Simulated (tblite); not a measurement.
## Run report: C$_{5}$H$_{9}$NOSi, geometry relaxation (part 3 of 4)

Continued. System: C$_{5}$H$_{9}$NOSi. Method: GFN2-xTB geometry optimisation, gas phase (tblite 0.8.0). It belongs to a series of runs on one base structure; here: H on C replaced by CN.

Geometry of the input (Å):
```
N  4.6555  0.5284  1.0439
C  3.6548  0.4668  0.4267
C  2.4365  0.3624  -0.3638
O  1.2777  0.5992  0.4416
Si -0.2171  0.5146  -0.2440
C  -0.9980  -1.1991  -0.3830
C  -2.3492  -0.5484  0.0414
C  -1.7063  0.6056  0.8905
H  2.3806  -0.6359  -0.8188
H  2.4636  1.1114  -1.1665
H  -0.3089  1.3109  -1.4998
H  -0.9926  -1.6584  -1.3708
H  -0.5935  -1.9054  0.3590
H  -2.9490  -0.1958  -0.8069
H  -3.0047  -1.2101  0.6249
H  -2.2746  1.5403  0.8931
H  -1.4819  0.3257  1.9226
```

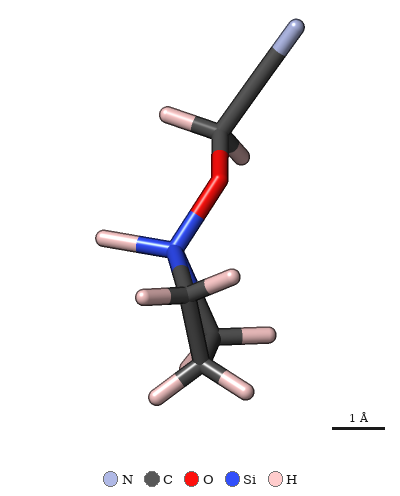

Fig. 1: The geometry at step 55 of the log (stick view, seen at an oblique angle).

Trajectory as extended XYZ, continued
```
17
Properties=species:S:1:pos:R:3:forces:R:3 step=44 energy=-652.49240
N     4.4193    0.6864    1.3783   -0.0060   0.0040   0.0160
C     3.5763    0.5500    0.6204   -0.0150  -0.0050  -0.0210
C     2.5090    0.3729   -0.3452    0.0160  -0.0070  -0.0110
O     1.2646    0.4463    0.2834    0.0250   0.0160  -0.0320
Si   -0.1975    0.4214   -0.4305    0.0230  -0.0070   0.0050
C    -1.1711   -1.2119   -0.5863    0.0050   0.0150   0.0070
C    -2.3119   -0.5939    0.2481   -0.0180  -0.0060   0.0020
C    -1.6004    0.6459    0.8221    0.0190   0.0090  -0.0120
H     2.6422   -0.6042   -0.8324   -0.0090   0.0100   0.0210
H     2.6039    1.1544   -1.1138   -0.0220  -0.0120   0.0230
H    -0.1884    1.2438   -1.6448   -0.0030   0.0070   0.0080
H    -1.4863   -1.5560   -1.5682   -0.0030  -0.0060   0.0130
H    -0.7181   -2.0589   -0.0723   -0.0050   0.0120  -0.0030
H    -3.1333   -0.2910   -0.3976   -0.0210   0.0050  -0.0260
H    -2.7094   -1.2618    1.0094    0.0010  -0.0200   0.0220
H    -2.1915    1.5540    0.7570   -0.0010   0.0070   0.0040
H    -1.3144    0.5148    1.8627    0.0130  -0.0220  -0.0160
17
Properties=species:S:1:pos:R:3:forces:R:3 step=45 energy=-652.49264
N     4.4167    0.6861    1.3789   -0.0080   0.0030   0.0070
C     3.5752    0.5498    0.6191   -0.0080  -0.0020  -0.0070
C     2.5076    0.3726   -0.3458    0.0110  -0.0060  -0.0070
O     1.2640    0.4473    0.2840    0.0200   0.0110  -0.0310
Si   -0.1973    0.4219   -0.4317    0.0160   0.0020   0.0090
C    -1.1710   -1.2117   -0.5854    0.0160   0.0090  -0.0020
C    -2.3124   -0.5931    0.2480   -0.0090  -0.0130  -0.0100
C    -1.5996    0.6461    0.8220    0.0130   0.0010  -0.0130
H     2.6398   -0.6050   -0.8319   -0.0070   0.0080   0.0150
H     2.6005    1.1538   -1.1145   -0.0120  -0.0110   0.0150
H    -0.1851    1.2463   -1.6454   -0.0080  -0.0030   0.0160
H    -1.4838   -1.5588   -1.5670   -0.0140   0.0010   0.0110
H    -0.7169   -2.0577   -0.0709   -0.0040   0.0130   0.0070
H    -3.1324   -0.2900   -0.3999   -0.0170   0.0010  -0.0100
H    -2.7099   -1.2616    1.0093   -0.0020  -0.0080   0.0100
H    -2.1906    1.5545    0.7594    0.0020   0.0040   0.0070
H    -1.3121    0.5115    1.8619    0.0130  -0.0130  -0.0170
17
Properties=species:S:1:pos:R:3:forces:R:3 step=46 energy=-652.49278
N     4.4145    0.6864    1.3799   -0.0100   0.0030   0.0020
C     3.5744    0.5498    0.6186    0.0030   0.0020   0.0070
C     2.5073    0.3722   -0.3462    0.0060  -0.0030  -0.0030
O     1.2639    0.4474    0.2835    0.0100   0.0070  -0.0160
Si   -0.1969    0.4220   -0.4326    0.0060   0.0060   0.0070
C    -1.1709   -1.2112   -0.5852    0.0140   0.0020  -0.0060
C    -2.3128   -0.5929    0.2481    0.0000  -0.0100  -0.0140
C    -1.5988    0.6463    0.8216    0.0020  -0.0050  -0.0110
H     2.6390   -0.6053   -0.8315   -0.0040  -0.0020   0.0060
H     2.5985    1.1534   -1.1142   -0.0010  -0.0030   0.0000
H    -0.1836    1.2472   -1.6458   -0.0090  -0.0050   0.0160
H    -1.4830   -1.5597   -1.5665   -0.0190   0.0050   0.0070
H    -0.7165   -2.0570   -0.0707   -0.0020   0.0110   0.0140
H    -3.1327   -0.2898   -0.4007   -0.0100  -0.0030   0.0030
H    -2.7094   -1.2616    1.0102   -0.0020   0.0040  -0.0030
H    -2.1897    1.5550    0.7607    0.0040   0.0000   0.0080
H    -1.3100    0.5097    1.8608    0.0120  -0.0070  -0.0160
17
Properties=species:S:1:pos:R:3:forces:R:3 step=48 energy=-652.49291
N     4.4115    0.6877    1.3827   -0.0080   0.0030   0.0020
C     3.5733    0.5502    0.6194    0.0100   0.0030   0.0120
C     2.5077    0.3717   -0.3465    0.0010   0.0020  -0.0020
O     1.2642    0.4466    0.2816   -0.0020   0.0050   0.0100
Si   -0.1964    0.4220   -0.4338   -0.0060   0.0010   0.0000
C    -1.1711   -1.2106   -0.5861   -0.0050  -0.0050  -0.0020
C    -2.3129   -0.5932    0.2482    0.0050   0.0040  -0.0070
C    -1.5977    0.6465    0.8202   -0.0090  -0.0070  -0.0020
H     2.6397   -0.6056   -0.8311    0.0030  -0.0130  -0.0040
H     2.5972    1.1532   -1.1136    0.0130   0.0050  -0.0160
H    -0.1831    1.2470   -1.6463   -0.0090   0.0010   0.0050
H    -1.4852   -1.5591   -1.5666   -0.0140   0.0040   0.0000
H    -0.7170   -2.0564   -0.0719    0.0030   0.0060   0.0130
H    -3.1345   -0.2907   -0.3991    0.0010  -0.0070   0.0090
H    -2.7076   -1.2614    1.0124    0.0020   0.0090  -0.0160
H    -2.1884    1.5555    0.7617    0.0040  -0.0030   0.0050
H    -1.3068    0.5088    1.8586    0.0100  -0.0060  -0.0090
17
Properties=species:S:1:pos:R:3:forces:R:3 step=49 energy=-652.49298
N     4.4096    0.6885    1.3847   -0.0060   0.0030   0.0040
C     3.5727    0.5506    0.6203    0.0070   0.0020   0.0060
C     2.5081    0.3715   -0.3468    0.0000   0.0030  -0.0010
O     1.2643    0.4463    0.2808   -0.0060   0.0030   0.0150
Si   -0.1962    0.4220   -0.4345   -0.0080  -0.0040  -0.0030
C    -1.1713   -1.2104   -0.5869   -0.0140  -0.0050   0.0010
C    -2.3127   -0.5934    0.2482    0.0040   0.0090   0.0010
C    -1.5971    0.6463    0.8194   -0.0080  -0.0030   0.0040
H     2.6401   -0.6061   -0.8309    0.0060  -0.0100  -0.0040
H     2.5970    1.1531   -1.1138    0.0180   0.0020  -0.0160
H    -0.1828    1.2471   -1.6465   -0.0090   0.0050  -0.0020
H    -1.4873   -1.5588   -1.5667   -0.0060   0.0010  -0.0010
H    -0.7171   -2.0561   -0.0723    0.0030   0.0040   0.0090
H    -3.1357   -0.2913   -0.3977    0.0050  -0.0060   0.0060
H    -2.7065   -1.2611    1.0132    0.0030   0.0060  -0.0170
H    -2.1874    1.5557    0.7624    0.0020  -0.0030   0.0020
H    -1.3046    0.5082    1.8571    0.0090  -0.0070  -0.0030
17
Properties=species:S:1:pos:R:3:forces:R:3 step=51 energy=-652.49309
N     4.4069    0.6896    1.3876   -0.0060   0.0030   0.0020
C     3.5720    0.5511    0.6211   -0.0010   0.0010  -0.0040
C     2.5084    0.3714   -0.3475   -0.0020   0.0010   0.0020
O     1.2643    0.4471    0.2804   -0.0040  -0.0010   0.0020
Si   -0.1962    0.4219   -0.4356   -0.0030  -0.0040  -0.0050
C    -1.1720   -1.2107   -0.5876   -0.0090   0.0010   0.0030
C    -2.3125   -0.5932    0.2480   -0.0020   0.0060   0.0060
C    -1.5966    0.6459    0.8186    0.0040   0.0030   0.0060
H     2.6401   -0.6072   -0.8305    0.0050   0.0070   0.0020
H     2.5974    1.1529   -1.1154    0.0180  -0.0120  -0.0040
H    -0.1821    1.2482   -1.6464   -0.0090   0.0050  -0.0070
H    -1.4904   -1.5593   -1.5666    0.0050  -0.0030   0.0000
H    -0.7169   -2.0551   -0.0717   -0.0010   0.0020  -0.0010
H    -3.1368   -0.2922   -0.3964    0.0030   0.0010  -0.0040
H    -2.7055   -1.2605    1.0133    0.0000  -0.0040  -0.0060
H    -2.1860    1.5558    0.7638   -0.0020  -0.0010   0.0020
H    -1.3012    0.5063    1.8551    0.0040  -0.0050   0.0060
17
Properties=species:S:1:pos:R:3:forces:R:3 step=52 energy=-652.49312
N     4.4061    0.6899    1.3884   -0.0060   0.0020   0.0010
C     3.5718    0.5513    0.6212   -0.0020   0.0010  -0.0030
C     2.5084    0.3715   -0.3476   -0.0010   0.0000   0.0030
O     1.2642    0.4475    0.2805   -0.0010  -0.0020  -0.0080
Si   -0.1963    0.4217   -0.4360    0.0000  -0.0010  -0.0050
C    -1.1725   -1.2108   -0.5877   -0.0020   0.0030   0.0020
C    -2.3126   -0.5930    0.2480   -0.0030   0.0010   0.0030
C    -1.5964    0.6459    0.8185    0.0080   0.0030   0.0040
H     2.6403   -0.6075   -0.8304    0.0030   0.0100   0.0040
H     2.5981    1.1526   -1.1161    0.0140  -0.0140   0.0010
H    -0.1821    1.2488   -1.6464   -0.0090   0.0030  -0.0050
H    -1.4911   -1.5596   -1.5666    0.0060  -0.0040   0.0020
H    -0.7168   -2.0547   -0.0714   -0.0040   0.0020  -0.0040
H    -3.1369   -0.2924   -0.3962    0.0010   0.0040  -0.0050
H    -2.7054   -1.2604    1.0131   -0.0020  -0.0060  -0.0010
H    -2.1857    1.5558    0.7642   -0.0030  -0.0010   0.0040
H    -1.3001    0.5055    1.8547    0.0020  -0.0030   0.0070
17
Properties=species:S:1:pos:R:3:forces:R:3 step=53 energy=-652.49315
N     4.4050    0.6904    1.3895   -0.0060   0.0020  -0.0010
C     3.5715    0.5516    0.6214   -0.0020   0.0020   0.0010
C     2.5085    0.3715   -0.3477    0.0000  -0.0020   0.0030
O     1.2641    0.4476    0.2802    0.0010  -0.0010  -0.0170
Si   -0.1964    0.4215   -0.4366    0.0020   0.0040  -0.0040
C    -1.1732   -1.2108   -0.5879    0.0060   0.0050   0.0000
C    -2.3127   -0.5927    0.2482   -0.0030  -0.0040   0.0000
C    -1.5961    0.6459    0.8185    0.0090   0.0010   0.0020
H     2.6408   -0.6075   -0.8301    0.0010   0.0080   0.0050
H     2.5993    1.1520   -1.1167    0.0080  -0.0120   0.0030
H    -0.1825    1.2493   -1.6467   -0.0090   0.0000  -0.0040
H    -1.4919   -1.5598   -1.5668    0.0050  -0.0040   0.0040
H    -0.7169   -2.0544   -0.0715   -0.0060   0.0010  -0.0040
H    -3.1373   -0.2927   -0.3959    0.0000   0.0080  -0.0040
H    -2.7049   -1.2604    1.0132   -0.0050  -0.0060   0.0040
H    -2.1853    1.5558    0.7646   -0.0020   0.0000   0.0060
H    -1.2989    0.5048    1.8544    0.0000  -0.0010   0.0070
17
Properties=species:S:1:pos:R:3:forces:R:3 step=55 energy=-652.49323
N     4.4015    0.6924    1.3931    0.0020   0.0030   0.0020
C     3.5703    0.5526    0.6227   -0.0050   0.0010   0.0110
C     2.5090    0.3713   -0.3476    0.0050  -0.0030  -0.0030
O     1.2637    0.4468    0.2781    0.0020   0.0030  -0.0190
Si   -0.1967    0.4210   -0.4388   -0.0010   0.0100  -0.0030
C    -1.1749   -1.2104   -0.5889    0.0110   0.0020  -0.0030
C    -2.3128   -0.5924    0.2492    0.0010  -0.0070  -0.0040
C    -1.5946    0.6460    0.8183    0.0010  -0.0050   0.0020
H     2.6430   -0.6072   -0.8295    0.0000  -0.0100   0.0030
H     2.6026    1.1502   -1.1175   -0.0030   0.0020   0.0000
H    -0.1843    1.2497   -1.6483   -0.0070  -0.0010  -0.0040
H    -1.4946   -1.5595   -1.5673    0.0030  -0.0030   0.0020
H    -0.7180   -2.0540   -0.0732   -0.0030  -0.0040  -0.0020
H    -3.1387   -0.2932   -0.3939    0.0030   0.0120   0.0010
H    -2.7031   -1.2608    1.0145   -0.0070  -0.0030   0.0050
H    -2.1841    1.5559    0.7657    0.0030  -0.0020   0.0080
H    -1.2952    0.5038    1.8535   -0.0040   0.0030   0.0050
17
Properties=species:S:1:pos:R:3:forces:R:3 step=56 energy=-652.49327
N     4.3994    0.6937    1.3953    0.0080   0.0040   0.0070
C     3.5695    0.5531    0.6238   -0.0080   0.0000   0.0110
C     2.5094    0.3710   -0.3476    0.0070  -0.0040  -0.0070
O     1.2635    0.4462    0.2763    0.0000   0.0060  -0.0130
Si   -0.1969    0.4210   -0.4402   -0.0050   0.0100  -0.0020
C    -1.1755   -1.2101   -0.5896    0.0070  -0.0010  -0.0030
C    -2.3128   -0.5923    0.2496    0.0030  -0.0040  -0.0020
C    -1.5936    0.6460    0.8183   -0.0050  -0.0070   0.0030
H     2.6443   -0.6073   -0.8291    0.0020  -0.0200   0.0010
H     2.6043    1.1491   -1.1179   -0.0060   0.0100  -0.0040
H    -0.1856    1.2498   -1.6495   -0.0060   0.0000  -0.0060
H    -1.4962   -1.5594   -1.5675    0.0020  -0.0020  -0.0020
H    -0.7187   -2.0538   -0.0744    0.0010  -0.0060   0.0000
H    -3.1394   -0.2932   -0.3926    0.0050   0.0130   0.0030
H    -2.7021   -1.2611    1.0153   -0.0060   0.0010   0.0020
H    -2.1834    1.5559    0.7667    0.0050  -0.0030   0.0080
H    -1.2931    0.5033    1.8531   -0.0040   0.0040   0.0030
17
Properties=species:S:1:pos:R:3:forces:R:3 step=58 energy=-652.49345
N     4.3927    0.6980    1.4022    0.0180   0.0060   0.0170
C     3.5664    0.5549    0.6275   -0.0140  -0.0030  -0.0010
C     2.5109    0.3698   -0.3484    0.0070  -0.0040  -0.0140
O     1.2627    0.4462    0.2695   -0.0060   0.0120   0.0050
Si   -0.1982    0.4225   -0.4449   -0.0130   0.0000   0.0010
C    -1.1765   -1.2090   -0.5912   -0.0080  -0.0100  -0.0010
C    -2.3126   -0.5923    0.2503    0.0080   0.0080   0.0060
C    -1.5908    0.6451    0.8188   -0.0140  -0.0050   0.0070
H     2.6473   -0.6093   -0.8272    0.0080  -0.0310   0.0000
H     2.6097    1.1453   -1.1205   -0.0070   0.0190  -0.0070
H    -0.1907    1.2515   -1.6536   -0.0040   0.0020  -0.0080
H    -1.4995   -1.5606   -1.5672    0.0000   0.0000  -0.0150
H    -0.7202   -2.0525   -0.0758    0.0160  -0.0100   0.0050
H    -3.1401   -0.2912   -0.3900    0.0080   0.0100   0.0050
H    -2.7010   -1.2620    1.0161   -0.0020   0.0090  -0.0060
H    -2.1809    1.5552    0.7721    0.0060  -0.0060   0.0060
H    -1.2862    0.5004    1.8524   -0.0050   0.0020  -0.0010
17
Properties=species:S:1:pos:R:3:forces:R:3 step=59 energy=-652.49358
N     4.3885    0.7007    1.4062    0.0140   0.0060   0.0170
C     3.5641    0.5559    0.6297   -0.0100  -0.0050  -0.0110
C     2.5119    0.3689   -0.3496    0.0040  -0.0030  -0.0120
O     1.2622    0.4481    0.2646   -0.0070   0.0140   0.0110
Si   -0.1995    0.4242   -0.4476   -0.0120  -0.0070   0.0020
C    -1.1766   -1.2085   -0.5915   -0.0120  -0.0130   0.0000
C    -2.3125   -0.5920    0.2501    0.0080   0.0130   0.0100
C    -1.5894    0.6439    0.8199   -0.0100   0.0010   0.0060
H     2.6483   -0.6120   -0.8253    0.0110  -0.0240   0.0030
H     2.6136    1.1425   -1.1236   -0.0060   0.0140  -0.0040
H    -0.1949    1.2538   -1.6561   -0.0050  -0.0010  -0.0060
H    -1.4999   -1.5629   -1.5663   -0.0020   0.0030  -0.0210
H    -0.7204   -2.0510   -0.0746    0.0240  -0.0090   0.0050
H    -3.1392   -0.2884   -0.3901    0.0070   0.0060   0.0040
H    -2.7022   -1.2625    1.0147   -0.0020   0.0120  -0.0070
H    -2.1792    1.5544    0.7774    0.0030  -0.0060   0.0050
H    -1.2819    0.4969    1.8523   -0.0050  -0.0010  -0.0020
17
Properties=species:S:1:pos:R:3:forces:R:3 step=60 energy=-652.49369
N     4.3860    0.7023    1.4081    0.0030   0.0040   0.0110
C     3.5625    0.5564    0.6307   -0.0010  -0.0050  -0.0160
C     2.5125    0.3681   -0.3511   -0.0010  -0.0030  -0.0060
O     1.2618    0.4512    0.2613   -0.0050   0.0120   0.0090
Si   -0.2009    0.4259   -0.4491   -0.0050  -0.0120   0.0010
C    -1.1761   -1.2084   -0.5911   -0.0080  -0.0110  -0.0010
C    -2.3125   -0.5915    0.2492    0.0050   0.0120   0.0090
C    -1.5888    0.6427    0.8213    0.0000   0.0060   0.0040
H     2.6482   -0.6149   -0.8234    0.0090  -0.0100   0.0060
H     2.6164    1.1402   -1.1267   -0.0050   0.0040   0.0020
H    -0.1987    1.2563   -1.6574   -0.0060  -0.0050   0.0000
H    -1.4984   -1.5657   -1.5652   -0.0030   0.0040  -0.0200
H    -0.7195   -2.0493   -0.0715    0.0250  -0.0040   0.0020
H    -3.1372   -0.2851   -0.3921    0.0030   0.0040   0.0010
H    -2.7048   -1.2626    1.0119   -0.0040   0.0120  -0.0040
H    -2.1781    1.5535    0.7824   -0.0020  -0.0040   0.0040
H    -1.2793    0.4931    1.8527   -0.0050  -0.0040   0.0000
17
Properties=species:S:1:pos:R:3:forces:R:3 step=62 energy=-652.49380
N     4.3860    0.7021    1.4066   -0.0160   0.0000  -0.0060
C     3.5623    0.5559    0.6293    0.0160   0.0000  -0.0040
C     2.5121    0.3676   -0.3526   -0.0050   0.0000   0.0060
O     1.2615    0.4557    0.2605    0.0010   0.0040  -0.0010
Si   -0.2021    0.4272   -0.4484    0.0080  -0.0080  -0.0020
C    -1.1747   -1.2090   -0.5895    0.0060  -0.0010  -0.0040
C    -2.3127   -0.5905    0.2475    0.0000   0.0000  -0.0010
C    -1.5895    0.6417    0.8231    0.0120   0.0050  -0.0020
H     2.6464   -0.6178   -0.8214    0.0010   0.0080   0.0060
H     2.6173    1.1385   -1.1294   -0.0040  -0.0100   0.0040
H    -0.2022    1.2585   -1.6566   -0.0070  -0.0110   0.0050
H    -1.4937   -1.5689   -1.5641   -0.0040   0.0030  -0.0040
H    -0.7165   -2.0472   -0.0659    0.0140   0.0030  -0.0070
H    -3.1338   -0.2814   -0.3969   -0.0020   0.0030  -0.0020
H    -2.7096   -1.2618    1.0071   -0.0090   0.0070   0.0070
H    -2.1783    1.5527    0.7870   -0.0060   0.0000   0.0040
H    -1.2795    0.4888    1.8537   -0.0030  -0.0040   0.0040
17
Properties=species:S:1:pos:R:3:forces:R:3 step=63 energy=-652.49385
N     4.3859    0.7020    1.4059   -0.0170  -0.0010  -0.0100
C     3.5624    0.5556    0.6284    0.0170   0.0030   0.0040
C     2.5117    0.3673   -0.3529   -0.0040   0.0010   0.0080
O     1.2614    0.4573    0.2605    0.0040   0.0000  -0.0020
Si   -0.2023    0.4274   -0.4480    0.0100  -0.0030  -0.0020
C    -1.1741   -1.2093   -0.5889    0.0090   0.0030  -0.0040
C    -2.3127   -0.5899    0.2468   -0.0010  -0.0050  -0.0050
C    -1.5895    0.6416    0.8237    0.0100   0.0010  -0.0030
H     2.6458   -0.6187   -0.8207   -0.0040   0.0090   0.0040
H     2.6173    1.1377   -1.1301   -0.0030  -0.0110   0.0000
H    -0.2038    1.2586   -1.6562   -0.0070  -0.0110   0.0040
H    -1.4918   -1.5697   -1.5639   -0.0040   0.0010   0.0040
H    -0.7149   -2.0463   -0.0640    0.0060   0.0040  -0.0110
H    -3.1326   -0.2801   -0.3987   -0.0020   0.0030  -0.0030
H    -2.7114   -1.2611    1.0055   -0.0090   0.0050   0.0100
H    -2.1787    1.5525    0.7887   -0.0040   0.0010   0.0030
H    -1.2798    0.4872    1.8541   -0.0020  -0.0020   0.0040
17
Properties=species:S:1:pos:R:3:forces:R:3 step=65 energy=-652.49392
N     4.3834    0.7033    1.4072   -0.0020   0.0000  -0.0010
C     3.5620    0.5557    0.6279    0.0030   0.0060   0.0070
C     2.5116    0.3665   -0.3533    0.0020   0.0030   0.0020
O     1.2611    0.4591    0.2588    0.0040  -0.0030   0.0060
Si   -0.2026    0.4278   -0.4490    0.0030   0.0040   0.0040
C    -1.1732   -1.2092   -0.5889    0.0030   0.0050  -0.0020
C    -2.3123   -0.5892    0.2461   -0.0010  -0.0040  -0.0040
C    -1.5883    0.6414    0.8244   -0.0020  -0.0050   0.0000
H     2.6459   -0.6201   -0.8189   -0.0080   0.0000   0.0000
H     2.6181    1.1352   -1.1316   -0.0010  -0.0040  -0.0090
H    -0.2079    1.2584   -1.6570   -0.0030  -0.0050  -0.0020
H    -1.4908   -1.5706   -1.5637   -0.0020  -0.0010   0.0080
H    -0.7125   -2.0445   -0.0628   -0.0010   0.0020  -0.0130
H    -3.1312   -0.2777   -0.4002    0.0030   0.0020  -0.0050
H    -2.7137   -1.2600    1.0039   -0.0030   0.0040   0.0070
H    -2.1786    1.5518    0.7928    0.0040  -0.0010   0.0000
H    -1.2780    0.4841    1.8544    0.0010  -0.0010   0.0010
17
Properties=species:S:1:pos:R:3:forces:R:3 step=66 energy=-652.49394
N     4.3821    0.7041    1.4084    0.0070   0.0010   0.0050
C     3.5616    0.5560    0.6282   -0.0050   0.0050   0.0020
C     2.5118    0.3663   -0.3533    0.0030   0.0020  -0.0010
O     1.2611    0.4594    0.2579    0.0020  -0.0020   0.0090
Si   -0.2026    0.4280   -0.4497    0.0000   0.0050   0.0070
C    -1.1731   -1.2089   -0.5892   -0.0020   0.0030   0.0000
C    -2.3122   -0.5892    0.2460   -0.0010  -0.0010   0.0000
C    -1.5876    0.6412    0.8246   -0.0050  -0.0050   0.0020
H     2.6461   -0.6206   -0.8183   -0.0070  -0.0030   0.0000
H     2.6187    1.1341   -1.1324    0.0000  -0.0010  -0.0090
H    -0.2093    1.2584   -1.6577   -0.0020  -0.0040  -0.0030
H    -1.4913   -1.5709   -1.5635   -0.0010  -0.0010   0.0040
H    -0.7119   -2.0440   -0.0631   -0.0010  -0.0010  -0.0100
H    -3.1309   -0.2769   -0.4002    0.0040   0.0000  -0.0050
H    -2.7143   -1.2596    1.0038    0.0000   0.0040   0.0030
H    -2.1783    1.5515    0.7943    0.0060  -0.0020  -0.0020
H    -1.2769    0.4831    1.8544    0.0020  -0.0010  -0.0010
```

The GFN2-xTB geometry optimisation behind this (17 atoms in its input) needed 0.77 s of wall time on one thread of Arm Neoverse N1, with a peak memory of 0.18 GiB. The host was shared, so the time is rough.
